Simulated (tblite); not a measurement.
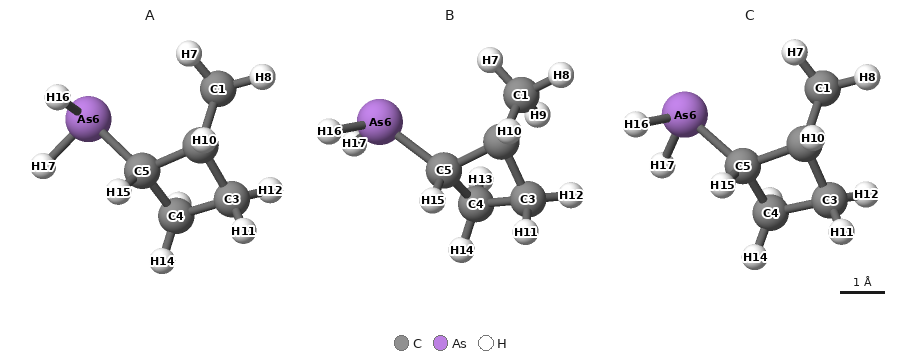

3 geometries from one relaxation of C$_{5}$H$_{11}$As, in shuffled order. A ball-and-stick model, seen face on.

These are results of tblite, GFN2-xTB geometry optimisation, gas phase, not measurements. 

### Order the frames from highest to lowest energy.

B, C, A. They are steps 0, 38, 88, at +28.5 kcal/mol, +1.33 kcal/mol relative to the last. Over 88 geometry steps the energy falls by 28.5 kcal/mol. The largest move after the best rigid fit is that of an H atom, 1.12 Å. Largest moves by element: H 1.12 Å, As 0.68 Å, C 0.29 Å. Some distances before and after: As–H 1.578 → 1.502 Å, As–C 1.927 → 1.991 Å, C–C 1.497 → 1.540 Å, C–H 1.126 → 1.092 Å. Among the angles between lasting bonds that change: C–As–H 110.9° → 92.6°, H–As–H 104.5° → 89.1°, C–As–H 107.3° → 94.2°. Groups turn about As–C by about 45°, C–C by about 25°, C–C by about 20°.

The GFN2-xTB geometry optimisation behind this (17 atoms in its input) took 0.86 s (wall time) on one thread of Arm Neoverse N1, with a peak memory of 0.18 GiB. The host was shared with other jobs, which can slow a run.
